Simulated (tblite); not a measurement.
**C4H9ClO3Si: geometry relaxation (part 1 of 3)**

System: C4H9ClO3Si.
Method: GFN2-xTB geometry optimisation, gas phase (tblite 0.8.0).

It belongs to a series of runs on one base structure; here: CH2 replaced by C=O.

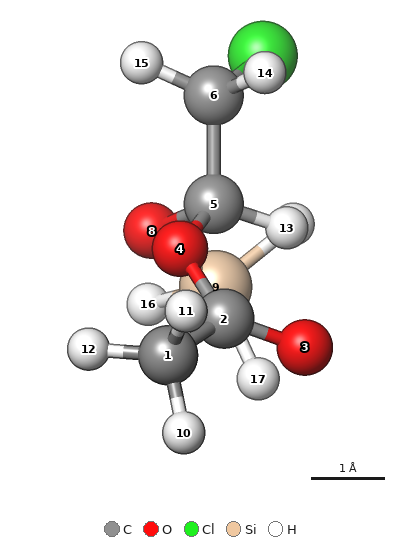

Fig. 1: The starting structure (ball-and-stick view, seen at an oblique angle; atoms are numbered from 1 in the order of the input).

## Input file
```
{"job": {"kind": "relax", "xc": "GFN2-xTB", "basis": "xTB"}, "charge": 0, "multiplicity": 1}
C      2.994600    -1.104900    -0.504700
C      1.658700    -0.548500    -0.944300
O      1.260000    -0.566800    -2.098900
O      0.869100     0.002200     0.041000
C     -0.380500     0.560000    -0.075400
C     -0.557800     1.939500     0.483300
Cl    -2.252400     2.441600     0.178500
O     -1.259100    -0.250700     0.662800
Si    -2.493400    -0.842500    -0.352300
H      3.222900    -1.993300    -1.113800
H      3.756800    -0.316600    -0.574700
H      2.954200    -1.446900     0.556500
H     -0.780100     0.568100    -1.108200
H      0.103500     2.610500    -0.114200
H     -0.416800     2.010900     1.568200
H     -3.441800    -1.574100     0.504400
H     -1.990100    -1.735000    -1.403200
H     -3.256500     0.253000    -0.981200
```

The first line tells a small driver script what to run in tblite; the rest is the geometry in Å.

Launched with:
```bash
OMP_NUM_THREADS=1 python <driver script> task.json out
```

## Log
```
step      E/eV     max force
  0    -861.96831    2.393
  1    -862.18419    2.653
  2    -862.30471    0.956
  3    -862.37938    0.737
  4    -862.48531    0.563
  5    -862.52710    0.490
  6    -862.58359    0.444
  7    -862.61410    0.339
  8    -862.64010    0.385
  9    -862.65886    0.424
 10    -862.67715    0.370
 11    -862.69549    0.316
 12    -862.71011    0.301
 13    -862.71895    0.203
 14    -862.72595    0.221
 15    -862.73259    0.223
 16    -862.73872    0.279
 17    -862.74454    0.239
 18    -862.75010    0.169
 19    -862.75589    0.187
 20    -862.76186    0.154
 21    -862.76710    0.174
 22    -862.77091    0.154
 23    -862.77369    0.142
 24    -862.77607    0.129
 25    -862.77844    0.114
 26    -862.78083    0.134
 27    -862.78294    0.114
 28    -862.78456    0.096
 29    -862.78586    0.089
 30    -862.78716    0.102
 31    -862.78857    0.129
 32    -862.78994    0.107
 33    -862.79107    0.093
 34    -862.79194    0.079
 35    -862.79273    0.070
 36    -862.79350    0.078
 37    -862.79414    0.077
 38    -862.79470    0.065
 39    -862.79531    0.064
 40    -862.79602    0.080
 41    -862.79684    0.066
 42    -862.79773    0.087
 43    -862.79880    0.097
 44    -862.80023    0.091
 45    -862.80196    0.109
 46    -862.80345    0.084
 47    -862.80454    0.076
 48    -862.80561    0.091
 49    -862.80721    0.150
 50    -862.80966    0.181
 51    -862.81235    0.177
 52    -862.81334    0.205
 53    -862.81568    0.226
 54    -862.81710    0.098
 55    -862.81868    0.072
 56    -862.82156    0.123
 57    -862.82363    0.108
 58    -862.82512    0.099
 59    -862.82636    0.072
 60    -862.82782    0.104
 61    -862.82879    0.168
 62    -862.82965    0.126
 63    -862.83029    0.091
 64    -862.83076    0.041
 65    -862.83109    0.036
 66    -862.83135    0.038
 67    -862.83167    0.043
 68    -862.83210    0.048
 69    -862.83255    0.051
 70    -862.83291    0.039
 71    -862.83314    0.034
 72    -862.83331    0.034
 73    -862.83343    0.030
 74    -862.83354    0.024
 75    -862.83365    0.024
 76    -862.83377    0.029
 77    -862.83391    0.030
 78    -862.83406    0.036
 79    -862.83423    0.035
 80    -862.83443    0.040
 81    -862.83466    0.036
 82    -862.83487    0.029
 83    -862.83502    0.030
 84    -862.83513    0.031
 85    -862.83528    0.029
 86    -862.83548    0.036
 87    -862.83567    0.028
 88    -862.83577    0.023
 89    -862.83583    0.019
 90    -862.83589    0.018
 91    -862.83599    0.026
 92    -862.83610    0.026
 93    -862.83617    0.019
 94    -862.83621    0.018
 95    -862.83627    0.024
 96    -862.83636    0.029
 97    -862.83651    0.030
 98    -862.83666    0.027
 99    -862.83674    0.015
100    -862.83677    0.011
101    -862.83679    0.010
102    -862.83682    0.012
103    -862.83686    0.013
104    -862.83688    0.013
105    -862.83691    0.012
106    -862.83694    0.016
107    -862.83700    0.018
108    -862.83706    0.018
109    -862.83713    0.019
110    -862.83719    0.019
111    -862.83724    0.024
112    -862.83731    0.027
113    -862.83739    0.028
114    -862.83749    0.028
115    -862.83759    0.025
116    -862.83767    0.017
117    -862.83771    0.010
```

## Trajectory as extended XYZ (Å, eV, eV/Å), 27 of the 118 frames kept, from step=0 to step=117
```
18
Properties=species:S:1:pos:R:3:forces:R:3 step=0 energy=-861.96831
C     2.9946   -1.1049   -0.5047   -0.5570  -0.2540   1.0620
C     1.6587   -0.5485   -0.9443   -1.6130   0.3310  -1.7370
O     1.2600   -0.5668   -2.0989    0.6920  -0.0120   1.4860
O     0.8691    0.0022    0.0410    2.1970  -0.1610   0.6990
C    -0.3805    0.5600   -0.0754   -1.7930  -1.0680  -0.2560
C    -0.5578    1.9395    0.4833    0.5860   1.3590  -0.4330
Cl   -2.2524    2.4416    0.1785    0.5730   0.1750   0.1330
O    -1.2591   -0.2507    0.6628   -1.1230  -0.8880  -1.4080
Si   -2.4934   -0.8425   -0.3523   -0.3450  -0.3010   0.8550
H     3.2229   -1.9933   -1.1138    0.0510   0.6680   0.0220
H     3.7568   -0.3166   -0.5747   -0.2450  -0.4160  -0.1810
H     2.9542   -1.4469    0.5565   -0.0770   0.4210  -0.6940
H    -0.7801    0.5681   -1.1082    0.8970   0.1580  -0.1600
H     0.1035    2.6105   -0.1142   -0.3930  -0.0700   0.7210
H    -0.4168    2.0109    1.5682    0.2050  -0.1110  -0.3640
H    -3.4418   -1.5741    0.5044    0.5160   0.2240   0.0710
H    -1.9901   -1.7350   -1.4032    0.1880   0.1660   0.1600
H    -3.2565    0.2530   -0.9812    0.2380  -0.2200   0.0230
18
Properties=species:S:1:pos:R:3:forces:R:3 step=4 energy=-862.48531
C     2.9422   -1.0979   -0.4861   -0.0180  -0.0900   0.3380
C     1.6197   -0.5398   -0.9477   -0.1600   0.2280   0.3630
O     1.2557   -0.5622   -2.0871   -0.3430   0.1110   0.1300
O     0.9232    0.0304    0.0881   -0.2150  -0.0550  -0.1680
C    -0.4187    0.5168   -0.0690    0.1660   0.0200  -0.4910
C    -0.5480    1.9439    0.4669    0.2680   0.1820  -0.0560
Cl   -2.2079    2.4758    0.1889   -0.0180   0.2180   0.0010
O    -1.3153   -0.3153    0.5676    0.2920   0.0240  -0.1060
Si   -2.5510   -0.8822   -0.3522   -0.0570  -0.0930  -0.1320
H     3.2230   -1.9353   -1.1125   -0.1090  -0.1050  -0.1850
H     3.7235   -0.3541   -0.5895   -0.0150   0.2710  -0.0510
H     2.9337   -1.4224    0.5521   -0.2260   0.1220  -0.0120
H    -0.6839    0.5717   -1.1421    0.5170  -0.1120   0.0180
H     0.1082    2.6369   -0.0787   -0.0670  -0.2640   0.2020
H    -0.3867    2.0037    1.5390    0.1780  -0.1220   0.0890
H    -3.4146   -1.5747    0.5481   -0.0940  -0.2180   0.5100
H    -1.9758   -1.7173   -1.3826    0.1080  -0.2520  -0.2520
H    -3.2361    0.2280   -0.9797   -0.2060   0.1330  -0.1970
18
Properties=species:S:1:pos:R:3:forces:R:3 step=9 energy=-862.65886
C     2.9147   -1.0859   -0.4680   -0.0840   0.1060  -0.1360
C     1.5889   -0.5160   -0.9071   -0.0240  -0.0570  -0.0940
O     1.1779   -0.5317   -2.0348    0.0240  -0.0130   0.0920
O     0.9158    0.0404    0.1248   -0.0160   0.0920   0.1400
C    -0.4045    0.5236   -0.1165    0.1440  -0.0040   0.0900
C    -0.5287    1.9392    0.4655   -0.0120  -0.1040   0.0090
Cl   -2.1715    2.5437    0.2004    0.0900   0.0080   0.0560
O    -1.2989   -0.3374    0.4703   -0.1460   0.1080  -0.0240
Si   -2.5879   -0.9283   -0.3732    0.0760   0.0210  -0.1480
H     3.1790   -1.9132   -1.1274   -0.1000   0.0240   0.1510
H     3.6822   -0.3215   -0.5955   -0.0820   0.0150   0.1040
H     2.8719   -1.3922    0.5734    0.0290   0.0140  -0.0850
H    -0.5346    0.5551   -1.2074   -0.0720   0.1080  -0.0220
H     0.1395    2.6221   -0.0470    0.2010   0.0410  -0.0820
H    -0.3313    1.9572    1.5383   -0.0500  -0.1650  -0.0470
H    -3.3845   -1.6012    0.6601    0.3360   0.1750  -0.1900
H    -1.9663   -1.7634   -1.4177   -0.2910  -0.0310   0.1000
H    -3.2703    0.2158   -1.0147   -0.0250  -0.3400   0.0860
18
Properties=species:S:1:pos:R:3:forces:R:3 step=14 energy=-862.72595
C     2.8902   -1.0641   -0.4691    0.0250  -0.0450   0.0770
C     1.5668   -0.5060   -0.8886    0.0270  -0.0280  -0.0630
O     1.1356   -0.5244   -2.0069    0.0200  -0.0640  -0.0940
O     0.9129    0.0534    0.1521    0.0050  -0.0100  -0.0690
C    -0.3886    0.5369   -0.1312   -0.1290   0.0740   0.0260
C    -0.5005    1.9362    0.4608   -0.0090   0.0850   0.0510
Cl   -2.1311    2.5741    0.2177    0.0620   0.0130  -0.0260
O    -1.3097   -0.3083    0.4278    0.0060  -0.0090   0.0110
Si   -2.5698   -0.9399   -0.4070    0.0200  -0.0050   0.0680
H     3.1366   -1.9074   -1.1071    0.0760   0.0470  -0.0450
H     3.6485   -0.2905   -0.5746    0.0100  -0.0360  -0.0440
H     2.8501   -1.3741    0.5669    0.0110  -0.0080   0.1370
H    -0.4899    0.5779   -1.2249   -0.0900   0.0770  -0.0090
H     0.1965    2.6066   -0.0394    0.0570   0.0350   0.0850
H    -0.3187    1.8910    1.5328    0.0400   0.0360   0.0440
H    -3.2854   -1.5771    0.6750    0.0270  -0.0790   0.1190
H    -2.0356   -1.8189   -1.4334   -0.0020  -0.1630  -0.1350
H    -3.3167    0.1409   -1.0273   -0.1560   0.0800  -0.1350
18
Properties=species:S:1:pos:R:3:forces:R:3 step=18 energy=-862.75010
C     2.8802   -1.0642   -0.4527    0.0350   0.0100  -0.0520
C     1.5587   -0.5095   -0.8952    0.0180  -0.0690   0.0190
O     1.1319   -0.5417   -2.0157    0.0540  -0.0460   0.0250
O     0.9052    0.0631    0.1379   -0.0070  -0.0330  -0.0360
C    -0.3982    0.5553   -0.1349    0.0900  -0.0070  -0.0900
C    -0.4830    1.9490    0.4718    0.0190  -0.0330   0.0680
Cl   -2.1005    2.5952    0.2185   -0.0520   0.1150  -0.0210
O    -1.3188   -0.2960    0.4125   -0.0460   0.0460  -0.1480
Si   -2.5702   -0.9508   -0.4237   -0.1000  -0.0560  -0.0330
H     3.1424   -1.8920   -1.1046    0.0270  -0.0700   0.0590
H     3.6360   -0.2911   -0.5745    0.0170   0.0410   0.0420
H     2.8463   -1.3665    0.5909   -0.0210   0.0160  -0.0950
H    -0.4993    0.6137   -1.2263   -0.0990   0.0550  -0.0700
H     0.2361    2.6120   -0.0099   -0.0100   0.0010   0.0770
H    -0.3048    1.8754    1.5417    0.0140   0.0850   0.1070
H    -3.2282   -1.5837    0.7054    0.0190  -0.0280  -0.0130
H    -2.0758   -1.8723   -1.4588   -0.0390   0.1100   0.1220
H    -3.3668    0.1105   -1.0589    0.0820  -0.1380   0.0410
18
Properties=species:S:1:pos:R:3:forces:R:3 step=22 energy=-862.77091
C     2.8811   -1.0631   -0.4484    0.0110   0.0040  -0.0130
C     1.5565   -0.5270   -0.9011   -0.0110   0.0450  -0.0430
O     1.1383   -0.5721   -2.0233   -0.0280  -0.0620  -0.0480
O     0.8969    0.0625    0.1177   -0.0610  -0.0090  -0.0430
C    -0.3993    0.5757   -0.1568   -0.0720   0.0390  -0.0070
C    -0.4664    1.9569    0.4970   -0.0210  -0.0010  -0.0410
Cl   -2.0742    2.6415    0.2167    0.1110   0.0220   0.0570
O    -1.3368   -0.2753    0.3609    0.0330   0.0130   0.0110
Si   -2.5881   -0.9729   -0.4356    0.0530   0.0060   0.0990
H     3.1560   -1.8951   -1.0885    0.0400  -0.0600   0.0370
H     3.6283   -0.2808   -0.5651    0.0120   0.0270   0.0210
H     2.8373   -1.3565    0.5951    0.0030  -0.0160  -0.0120
H    -0.5251    0.6640   -1.2467    0.1280   0.0840   0.0170
H     0.2707    2.6178    0.0388   -0.0290  -0.0050   0.0390
H    -0.2913    1.8794    1.5718   -0.1090  -0.0320  -0.0710
H    -3.1724   -1.5997    0.7344   -0.0630  -0.0370  -0.0060
H    -2.1192   -1.9032   -1.4601    0.0460  -0.0210  -0.0060
H    -3.4012    0.0544   -1.0834   -0.0420   0.0030   0.0080
18
Properties=species:S:1:pos:R:3:forces:R:3 step=27 energy=-862.78294
C     2.8799   -1.0591   -0.4492   -0.0330  -0.0170   0.0250
C     1.5506   -0.5359   -0.9184   -0.0130  -0.0440   0.0250
O     1.1295   -0.6068   -2.0381   -0.0010  -0.0130   0.0020
O     0.8868    0.0620    0.0951    0.0580   0.0470  -0.0400
C    -0.4039    0.5963   -0.1770    0.0730  -0.0090  -0.0280
C    -0.4591    1.9630    0.5050    0.0500   0.0030   0.0070
Cl   -2.0387    2.6909    0.2302   -0.0930   0.0540  -0.0370
O    -1.3427   -0.2557    0.3305   -0.0030   0.0380  -0.0320
Si   -2.5923   -0.9902   -0.4289    0.0000   0.0000  -0.0550
H     3.1726   -1.9052   -1.0649    0.0150   0.0480  -0.0240
H     3.6220   -0.2686   -0.5534   -0.0240  -0.0320  -0.0200
H     2.8273   -1.3508    0.5951   -0.0320   0.0350   0.0060
H    -0.5012    0.7217   -1.2670   -0.0380  -0.0410   0.0310
H     0.2958    2.6224    0.0787    0.0350   0.0050   0.0130
H    -0.3135    1.8611    1.5787   -0.0140  -0.0730   0.0400
H    -3.1539   -1.6209    0.7537   -0.0220   0.0120  -0.0390
H    -2.1329   -1.9282   -1.4562    0.0430   0.0140   0.0550
H    -3.4352    0.0104   -1.0900    0.0000  -0.0260   0.0700
18
Properties=species:S:1:pos:R:3:forces:R:3 step=32 energy=-862.78994
C     2.8722   -1.0622   -0.4465    0.0150   0.0110  -0.0220
C     1.5448   -0.5493   -0.9277    0.0100   0.0230  -0.0240
O     1.1213   -0.6370   -2.0453   -0.0210  -0.0360   0.0310
O     0.8942    0.0784    0.0756   -0.0090   0.0210   0.0220
C    -0.3957    0.6136   -0.1927   -0.0440   0.0120   0.0000
C    -0.4520    1.9693    0.5117   -0.0520  -0.0010   0.0070
Cl   -2.0267    2.7285    0.2282    0.0930  -0.0480  -0.0210
O    -1.3422   -0.2360    0.3052    0.0160  -0.0410   0.0590
Si   -2.5879   -0.9980   -0.4308    0.0170   0.0130   0.0050
H     3.1867   -1.9014   -1.0593   -0.0310  -0.0240   0.0110
H     3.6090   -0.2680   -0.5524   -0.0120   0.0280   0.0050
H     2.8095   -1.3385    0.6008   -0.0030  -0.0210  -0.0040
H    -0.4949    0.7431   -1.2781   -0.0280   0.0120  -0.0860
H     0.3195    2.6270    0.1120   -0.0040   0.0070   0.0650
H    -0.3342    1.8264    1.5861    0.0040   0.0160  -0.0270
H    -3.1516   -1.6287    0.7507    0.0180   0.0160  -0.0030
H    -2.1194   -1.9435   -1.4410    0.0500  -0.0110  -0.0150
H    -3.4613   -0.0175   -1.0729   -0.0190   0.0230  -0.0020
18
Properties=species:S:1:pos:R:3:forces:R:3 step=36 energy=-862.79350
C     2.8693   -1.0617   -0.4473   -0.0180   0.0190   0.0120
C     1.5418   -0.5528   -0.9326   -0.0280  -0.0140   0.0110
O     1.1108   -0.6639   -2.0446   -0.0380  -0.0190  -0.0100
O     0.8957    0.0942    0.0626    0.0100   0.0050  -0.0340
C    -0.3975    0.6245   -0.2056    0.0200  -0.0290  -0.0010
C    -0.4514    1.9705    0.5161    0.0420  -0.0150  -0.0100
Cl   -2.0063    2.7439    0.2194   -0.0640   0.0290  -0.0340
O    -1.3375   -0.2302    0.2985    0.0060  -0.0070  -0.0140
Si   -2.5814   -1.0002   -0.4333    0.0000  -0.0100  -0.0110
H     3.1882   -1.9044   -1.0541   -0.0320   0.0150   0.0140
H     3.5995   -0.2612   -0.5505    0.0130   0.0020   0.0070
H     2.7985   -1.3349    0.6011    0.0210  -0.0140  -0.0190
H    -0.5008    0.7570   -1.2946   -0.0140   0.0050   0.0590
H     0.3332    2.6301    0.1481    0.0230   0.0000   0.0040
H    -0.3460    1.8085    1.5880   -0.0210  -0.0090   0.0230
H    -3.1448   -1.6295    0.7483    0.0240   0.0010   0.0260
H    -2.1005   -1.9528   -1.4335    0.0220   0.0360  -0.0070
H    -3.4794   -0.0310   -1.0626    0.0350   0.0030  -0.0150
18
Properties=species:S:1:pos:R:3:forces:R:3 step=40 energy=-862.79602
C     2.8656   -1.0581   -0.4485    0.0050  -0.0220  -0.0240
C     1.5358   -0.5574   -0.9367    0.0010  -0.0040  -0.0240
O     1.0965   -0.6855   -2.0441   -0.0110  -0.0330   0.0260
O     0.9002    0.1057    0.0513   -0.0050  -0.0030   0.0400
C    -0.3967    0.6246   -0.2071   -0.0120   0.0520   0.0360
C    -0.4512    1.9691    0.5173   -0.0640   0.0370   0.0300
Cl   -2.0075    2.7481    0.2022    0.0590  -0.0170  -0.0020
O    -1.3303   -0.2343    0.3021    0.0110   0.0050   0.0080
Si   -2.5751   -0.9997   -0.4339    0.0160   0.0000   0.0250
H     3.1804   -1.9033   -1.0517    0.0180  -0.0070  -0.0400
H     3.5983   -0.2589   -0.5494   -0.0200  -0.0120  -0.0050
H     2.7993   -1.3386    0.5976   -0.0140   0.0210   0.0170
H    -0.5141    0.7597   -1.2919    0.0120   0.0070  -0.0160
H     0.3404    2.6315    0.1672   -0.0160  -0.0330  -0.0170
H    -0.3605    1.8007    1.5906   -0.0400   0.0070  -0.0100
H    -3.1417   -1.6270    0.7479    0.0260  -0.0060   0.0100
H    -2.0741   -1.9426   -1.4315   -0.0060   0.0140  -0.0290
H    -3.4739   -0.0277   -1.0580    0.0380  -0.0050  -0.0250
18
Properties=species:S:1:pos:R:3:forces:R:3 step=45 energy=-862.80196
C     2.8518   -1.0595   -0.4584   -0.0100  -0.0130   0.0230
C     1.5144   -0.5751   -0.9435   -0.0230  -0.0260   0.0700
O     1.0427   -0.7634   -2.0283   -0.0180   0.0180   0.0520
O     0.9082    0.1370    0.0322    0.0250   0.0210  -0.0500
C    -0.3959    0.6469   -0.2097    0.0190  -0.0780  -0.0360
C    -0.4607    1.9770    0.5342    0.0740  -0.0600  -0.0360
Cl   -1.9799    2.7809    0.1601   -0.0790   0.0740  -0.0110
O    -1.3125   -0.2283    0.3002   -0.0140   0.0210   0.0250
Si   -2.5495   -1.0077   -0.4312    0.0340   0.0000  -0.0300
H     3.1719   -1.9038   -1.0605    0.0320   0.0100  -0.0030
H     3.5771   -0.2532   -0.5484   -0.0120   0.0000  -0.0620
H     2.7853   -1.3306    0.5917   -0.0160  -0.0290  -0.0330
H    -0.5260    0.7919   -1.2941    0.0250   0.0000   0.0460
H     0.3635    2.6176    0.2223   -0.0210   0.0400   0.0390
H    -0.4211    1.7777    1.6043   -0.0120   0.0630   0.0310
H    -3.0955   -1.6297    0.7643    0.0130  -0.0170  -0.0400
H    -2.0302   -1.9246   -1.4441   -0.0270  -0.0260   0.0060
H    -3.4523   -0.0469   -1.0676    0.0100   0.0020   0.0090
18
Properties=species:S:1:pos:R:3:forces:R:3 step=50 energy=-862.80966
C     2.8362   -1.0678   -0.4710    0.0020   0.0000  -0.0580
C     1.4848   -0.6052   -0.9340   -0.0040   0.0240  -0.1010
O     0.9671   -0.8514   -1.9861   -0.0160  -0.0370   0.0550
O     0.9282    0.1803    0.0111    0.0010  -0.0320   0.1050
C    -0.3889    0.6598   -0.2058    0.0080   0.1240   0.0750
C    -0.4714    1.9827    0.5469   -0.0980   0.1380   0.0630
Cl   -1.9639    2.8289    0.1046    0.1000  -0.0570   0.0150
O    -1.2881   -0.2253    0.3136    0.0400  -0.0390  -0.0130
Si   -2.5060   -1.0135   -0.4377   -0.0320  -0.0070  -0.0240
H     3.1728   -1.9024   -1.0771   -0.0240  -0.0340   0.0030
H     3.5453   -0.2484   -0.5769   -0.0320  -0.0020   0.0370
H     2.7698   -1.3416    0.5771    0.0870  -0.0220   0.0070
H    -0.5351    0.8134   -1.2828   -0.0040  -0.0070  -0.0760
H     0.3745    2.6198    0.2966    0.0030   0.0350  -0.0250
H    -0.4992    1.7846    1.6193   -0.0050   0.0100  -0.0380
H    -3.0436   -1.6406    0.7575   -0.0200  -0.0460  -0.0330
H    -1.9794   -1.9122   -1.4594   -0.0010  -0.0560  -0.0050
H    -3.4119   -0.0547   -1.0725   -0.0030   0.0080   0.0140
18
Properties=species:S:1:pos:R:3:forces:R:3 step=54 energy=-862.81710
C     2.8231   -1.0730   -0.4857   -0.0160  -0.0250  -0.0080
C     1.4593   -0.6244   -0.9270   -0.0250   0.0130   0.0170
O     0.8993   -0.9184   -1.9443    0.0040   0.0060   0.0850
O     0.9415    0.2071    0.0066   -0.0030   0.0100  -0.0280
C    -0.3803    0.6837   -0.1993    0.0010  -0.0140  -0.0220
C    -0.4825    2.0037    0.5609    0.0600  -0.0140   0.0200
Cl   -1.9392    2.8697    0.0689    0.0030  -0.0100  -0.0230
O    -1.2655   -0.2229    0.3103   -0.0200   0.0140  -0.0220
Si   -2.4742   -1.0223   -0.4483    0.0000  -0.0100  -0.0020
H     3.1688   -1.9080   -1.0861   -0.0480   0.0040  -0.0550
H     3.5143   -0.2391   -0.5952   -0.0070  -0.0350   0.0520
H     2.7692   -1.3550    0.5625    0.0920   0.0330  -0.0070
H    -0.5295    0.8318   -1.2795    0.0040   0.0540   0.0080
H     0.3850    2.6294    0.3541   -0.0270   0.0210  -0.0240
H    -0.5566    1.7925    1.6273    0.0030   0.0100   0.0130
H    -3.0002   -1.6596    0.7470   -0.0300  -0.0430  -0.0320
H    -1.9527   -1.9224   -1.4726    0.0090  -0.0210   0.0140
H    -3.3886   -0.0665   -1.0761    0.0000   0.0070   0.0150
```

Run time: the GFN2-xTB geometry optimisation behind this (18 atoms in its input) took 0.86 s of wall time on one thread of Arm Neoverse V2, with a peak memory of 0.18 GiB. The host was shared with other jobs.
